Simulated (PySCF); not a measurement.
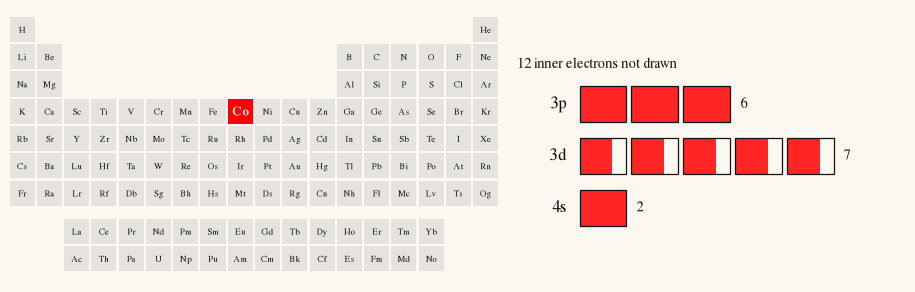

Figure 1. Left, the place of cobalt in the periodic table; right, the outer shells of the nominal configuration: a box for each of the 2l + 1 orbitals, shaded by the share of the shell that is filled, with the electron count at the right.

Run report: Co, atomic calculation

System: Co, configuration 1s2 2s2 2p6 3s2 3p6 3d7 4s2, multiplicity 4.
Method: unrestricted PBE0, aug-cc-pVTZ, non-relativistic, point nucleus (PySCF).

The input:
```python
from pyscf import gto, scf, dft, mp, cc
import basis_set_exchange as bse
mol = gto.M(atom="Co 0 0 0", charge=0, spin=3, symmetry="D2h",
            basis=gto.basis.parse(bse.get_basis("aug-cc-pVTZ", elements=["Co"], fmt="nwchem")))
mf = dft.UKS(mol, xc="PBE0")
mf.irrep_nelec = {'Ag': (6, 5), 'B1g': (1, 1), 'B2g': (1, 0), 'B3g': (1, 0), 'B1u': (2, 2), 'B2u': (2, 2), 'B3u': (2, 2)}
mf.kernel()
```

The script is an equivalent of what the driver set up; the driver started from orbitals of its own, so the log can be shorter than this script's would be, and it computed the properties (radii, ⟨L²⟩, response) afterwards. It held the occupations shell by shell, which the script's counts by irreducible representation don't always enforce.

Hardware: 1 CPU thread, shared host.

Output (extracts):
```
damping factor = 0
level_shift factor = 0
DIIS = <class 'pyscf.scf.diis.CDIIS'>
diis_start_cycle = 1
diis_space = 10
diis_damp = 0
SCF conv_tol = 1e-09
SCF conv_tol_grad = None
number electrons alpha = 15  beta = 12
XC functionals = PBE0
    C. Adamo and V. Barone.,  J. Chem. Phys. 110, 6158 (1999)
    M. Ernzerhof and G. E. Scuseria.,  J. Chem. Phys. 110, 5029 (1999)
cycle= 1 E= -1382.51545581106  delta_E= -0.0139  |g|= 0.0881  |ddm|= 0.757
cycle= 2 E= -1382.51374830304  delta_E= 0.00171  |g|= 0.137  |ddm|= 0.231
cycle= 3 E= -1382.5168927006  delta_E= -0.00314  |g|= 0.00209  |ddm|= 0.137
cycle= 4 E= -1382.51689379255  delta_E= -1.09e-06  |g|= 0.00164  |ddm|= 0.00797
cycle= 5 E= -1382.51689435284  delta_E= -5.6e-07  |g|= 9.2e-05  |ddm|= 0.00124
cycle= 6 E= -1382.51689435568  delta_E= -2.84e-09  |g|= 1e-05  |ddm|= 0.000144
cycle= 7 E= -1382.5168943557  delta_E= -2.59e-11  |g|= 3.12e-07  |ddm|= 8.99e-06
converged SCF energy = -1382.5168943557  <S^2> = 3.7559958  2S+1 = 4.0029968
```

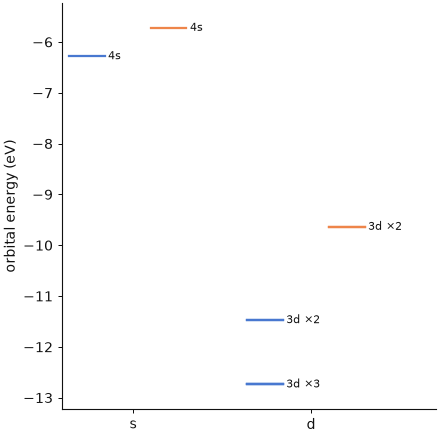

Figure 2. Orbital energies of the mean field, from the top down to −12.7 eV, by angular momentum, α spin at the left of each column and β at the right; ×n counts the orbitals under one label. The highest filled orbital is 4s β at −5.73 eV, the lowest empty one d β at −2.93 eV.

Key numbers:

```tsv
quantity	value
outcome	converged
total energy	−1382.5169 hartree
kinetic energy	1381.0843 hartree
⟨S²⟩	3.756
⟨L²⟩	12.01
SCF iterations	7
CPU time	2.8 s (integrals apart)
```
